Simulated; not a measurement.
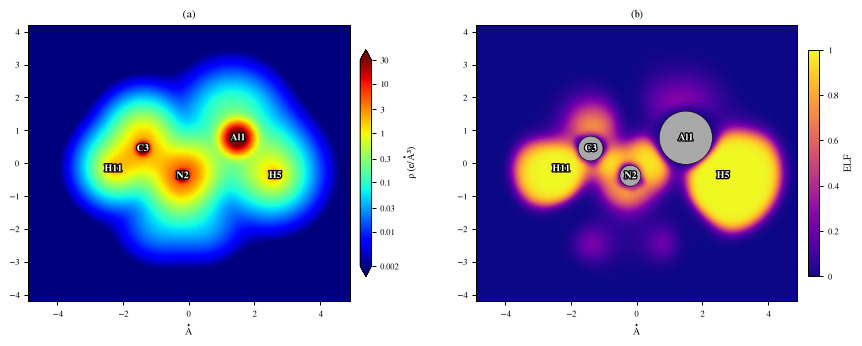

The picture shows: C2H10AlN. (a) total electron density; (b) ELF on the plane of atoms N2, Al1 and H5. Grey discs cover the atomic cores in the ELF map.

The product side of a reaction path; geometry: PBE0-D4/def2-TZVP.

Computed with an electronic-structure code, RKS PBE0-D4/def2-TZVPP.

```yaml
atoms:
  - { symbol: Al, position_ang: [-1.2380, 1.0890, 0.7533] }
  - { symbol: N, position_ang: [0.4037, 0.1839, -0.0642] }
  - { symbol: C, position_ang: [0.8464, -0.9507, 0.7543] }
  - { symbol: C, position_ang: [0.1555, -0.2066, -1.4568] }
  - { symbol: H, position_ang: [-1.4350, 2.2970, -0.2857] }
  - { symbol: H, position_ang: [-2.2725, -0.1362, 0.6640] }
  - { symbol: H, position_ang: [1.1324, 0.8925, -0.0536] }
  - { symbol: H, position_ang: [-0.6572, 1.4587, 2.2036] }
  - { symbol: H, position_ang: [1.0535, -0.6053, 1.7666] }
  - { symbol: H, position_ang: [0.0388, -1.6826, 0.7977] }
  - { symbol: H, position_ang: [1.7385, -1.4245, 0.3337] }
  - { symbol: H, position_ang: [-0.1301, 0.6734, -2.0320] }
  - { symbol: H, position_ang: [-0.6735, -0.9152, -1.4754] }
  - { symbol: H, position_ang: [1.0375, -0.6734, -1.9055] }
```

Question: Describe what can be read from this map.

Answer: The plane passes through Al, N, C and H nuclei.
C–N (1.47 Å): ρ at the midpoint is about 1.9 e/Å³; the ELF peaks at about 0.95 between the atoms: a shared electron pair.
Al–N (2.05 Å): ρ at the midpoint is about 0.51 e/Å³; the ELF peaks at about 0.95 in the valence shell of N, 0.7 Å from its nucleus, and is about 0.80 at the midpoint.
C–H (1.09 Å): the density is about 2 e/Å³ at the midpoint; the ELF climbs to about 1 towards the hydrogen, as it does in any bond to H: an ordinary covalent bond to hydrogen.
Al–H (1.61 Å): the density is about 0.52 e/Å³ at the midpoint; the ELF climbs to about 1 towards the hydrogen.

The PBE0-D4/def2-TZVPP run behind this (14 atoms in its input) took 4 s (wall time) on 4 threads of Arm Neoverse V1. Command: `dft run in.yaml --threads 4 --pin off --events-out ev --progress --plain --max-ram 9574MiB`. The host was shared, so the time is rough. The program was a development build.
